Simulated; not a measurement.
# Two runs on SiPNH5SF

System: SiPNH5SF.
Method of run 1: RKS B3LYP-D4/def2-SVPD.

Text and figures count atoms from 1; the logs count them from 0 in places.

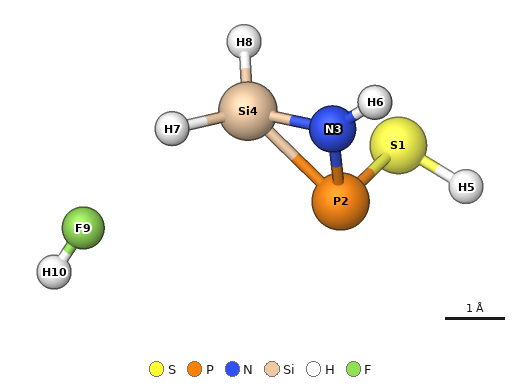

**Figure 1.** The structure (ball-and-stick view, seen at a tilt; atoms are numbered from 1 in the order of the input).

### Input, run 1
```yaml
crystal:
  periodic: [false, false, false]
  atoms:
    - { symbol: S, position_ang: [2.014954, -0.344567, -0.26199] }
    - { symbol: P, position_ang: [0.264959, 0.638913, 0.652158] }
    - { symbol: "N", position_ang: [-1.017274, 0.62496, -0.560543] }
    - { symbol: Si, position_ang: [-1.262639, -0.919305, 0.170375] }
    - { symbol: H, position_ang: [2.750093, 0.790457, -0.340953] }
    - { symbol: H, position_ang: [-1.086161, 1.120999, -1.44024] }
    - { symbol: H, position_ang: [-2.503657, -1.112546, 0.958071] }
    - { symbol: H, position_ang: [-0.840108, -2.142115, -0.555646] }
    - { symbol: F, position_ang: [-2.72, -1.36, 3.26] }
    - { symbol: H, position_ang: [-2.72, -1.36, 4.184534] }
basis:
  gaussian: { orbitals: def2-SVPD }
hamiltonian:
  xc: { name: B3LYP }
  dispersion: d4
output:
  forces: true
```

Launched with:
```bash
dft run input.yaml --threads 1 --pin off --max-ram 2560MiB --backend cpu --events-out ev --progress --plain --runs-dir out
```

Hardware: 1 thread of Arm Neoverse N1, 98 GiB of memory available, shared host.

### Output (run 1)
```
Engine: dft, aarch64-unknown-linux-gnu
Functional definition: B3LYP
  parameter a0 = 0.2
  parameter ax = 0.72
  parameter ac = 0.81
  exchange = (1 - a0 - ax)*slater_x + ax*b88_x + a0*exact_x
  correlation = (1 - ac)*vwn_rpa_c + ac*lyp_c
1502 factors; integrals over basis functions are off by at most 1.2e-3 eV
mean field evaluation 1: about -32272.6112 eV, gradient 6.3e1 eV
mean field evaluation 2: about -32247.1731 eV, gradient 1.2e2 eV
mean field evaluation 4: about -32280.0944 eV, gradient 9.0e0 eV
mean field evaluation 8: about -32280.3083 eV, gradient 6.5e-1 eV
mean field evaluation 16: about -32280.3096 eV, gradient 3.8e-4 eV
mean field -32280.30960369 eV, -1186.2794975558 hartree, gradient 2.0e-5 eV, S^2 0.000000; 0 other end points of the search recorded, 0 dependent functions left out
the calculation of the forces begins
reference -32280.30993466 eV, -1186.2795097189 hartree; 33, 33 occupied and 125, 125 virtual orbitals, 1502 factors
Total energy: -32280.72849807 eV, -1186.2948916403 hartree
Atom 0 at     2.014954    -0.344567    -0.261990 Å, force     0.026360     0.001464    -0.003669 eV/Å
Atom 1 at     0.264959     0.638913     0.652158 Å, force    -0.032298    -0.002038    -0.009130 eV/Å
Atom 2 at    -1.017274     0.624960    -0.560543 Å, force     0.030410     0.043595    -0.039730 eV/Å
Atom 3 at    -1.262639    -0.919305     0.170375 Å, force    -0.184703    -0.057744     0.106952 eV/Å
Atom 4 at     2.750093     0.790457    -0.340953 Å, force     0.004234    -0.004796    -0.006032 eV/Å
Atom 5 at    -1.086161     1.120999    -1.440240 Å, force     0.016433     0.006641     0.009585 eV/Å
Atom 6 at    -2.503657    -1.112546     0.958071 Å, force     0.097585     0.027519    -0.157514 eV/Å
Atom 7 at    -0.840108    -2.142115    -0.555646 Å, force     0.047985    -0.002040    -0.027948 eV/Å
Atom 8 at    -2.720000    -1.360000     3.260000 Å, force     0.000503    -0.009882     0.117040 eV/Å
Atom 9 at    -2.720000    -1.360000     4.184534 Å, force    -0.006509    -0.002721     0.010446 eV/Å
Dipole moment:    -0.384543     0.022109     0.286664 e Å
```

For run 2 the input was changed thus:
```diff
-    - { symbol: F, position_ang: [-2.72, -1.36, 3.26] }
-    - { symbol: H, position_ang: [-2.72, -1.36, 4.184534] }
+    - { symbol: F, position_ang: [1.36, -1.36, 3.26] }
+    - { symbol: H, position_ang: [1.36, -1.36, 4.184534] }
```

Predict how the results change.

With the same method and basis, run 2 lies 0.07 kcal/mol higher. The largest force goes from 0.221 to 0.100 eV/Å.

### Output (run 2)
```
Engine: dft, aarch64-unknown-linux-gnu
Functional definition: B3LYP
  parameter a0 = 0.2
  parameter ax = 0.72
  parameter ac = 0.81
  exchange = (1 - a0 - ax)*slater_x + ax*b88_x + a0*exact_x
  correlation = (1 - ac)*vwn_rpa_c + ac*lyp_c
1502 factors; integrals over basis functions are off by at most 1.2e-3 eV
mean field evaluation 1: about -32272.5945 eV, gradient 6.3e1 eV
mean field evaluation 2: about -32248.4129 eV, gradient 1.2e2 eV
mean field evaluation 4: about -32280.0816 eV, gradient 9.0e0 eV
mean field evaluation 8: about -32280.2928 eV, gradient 5.9e-1 eV
mean field evaluation 16: about -32280.2939 eV, gradient 3.6e-4 eV
mean field -32280.29386587 eV, -1186.2789192016 hartree, gradient 2.0e-5 eV, S^2 0.000000; 0 other end points of the search recorded, 0 dependent functions left out
the calculation of the forces begins
reference -32280.29419654 eV, -1186.2789313535 hartree; 33, 33 occupied and 125, 125 virtual orbitals, 1502 factors
Total energy: -32280.72547477 eV, -1186.2947805361 hartree
Atom 0 at     2.014954    -0.344567    -0.261990 Å, force    -0.002764     0.020489    -0.013854 eV/Å
Atom 1 at     0.264959     0.638913     0.652158 Å, force     0.005819    -0.075110     0.047777 eV/Å
Atom 2 at    -1.017274     0.624960    -0.560543 Å, force    -0.027958     0.043824    -0.066348 eV/Å
Atom 3 at    -1.262639    -0.919305     0.170375 Å, force     0.083641     0.031141     0.045586 eV/Å
Atom 4 at     2.750093     0.790457    -0.340953 Å, force    -0.007533    -0.000392    -0.008103 eV/Å
Atom 5 at    -1.086161     1.120999    -1.440240 Å, force    -0.007680    -0.010729    -0.002987 eV/Å
Atom 6 at    -2.503657    -1.112546     0.958071 Å, force    -0.012537    -0.003377    -0.001953 eV/Å
Atom 7 at    -0.840108    -2.142115    -0.555646 Å, force    -0.010523    -0.005228    -0.001697 eV/Å
Atom 8 at     1.360000    -1.360000     3.260000 Å, force    -0.030099    -0.007322     0.001177 eV/Å
Atom 9 at     1.360000    -1.360000     4.184534 Å, force     0.009634     0.006704     0.000402 eV/Å
Dipole moment:    -0.279832     0.024282     0.275791 e Å
```

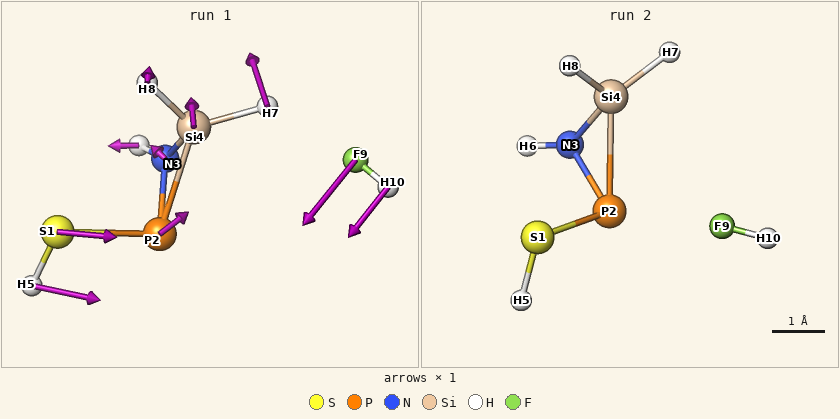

**Figure 2.** The two input geometries at one scale (ball-and-stick view, seen at an oblique angle). The pink arrows on the first give the shifts of the atoms after the best rigid fit, at true length. The atom that moves furthest after the best rigid fit is F9 (1.76 Å). By element the largest moves are F 1.76 Å, H 1.51 Å, S 1.24 Å, P 0.76 Å, Si 0.76 Å, N 0.44 Å.

### The two runs side by side

```csv
quantity,run 1,run 2
outcome,converged,converged
total energy (hartree),−1186.294892,−1186.294781
largest force (eV/Å),0.221,0.100
basis functions,158,158
wall time (shared host),18 s,19 s
```
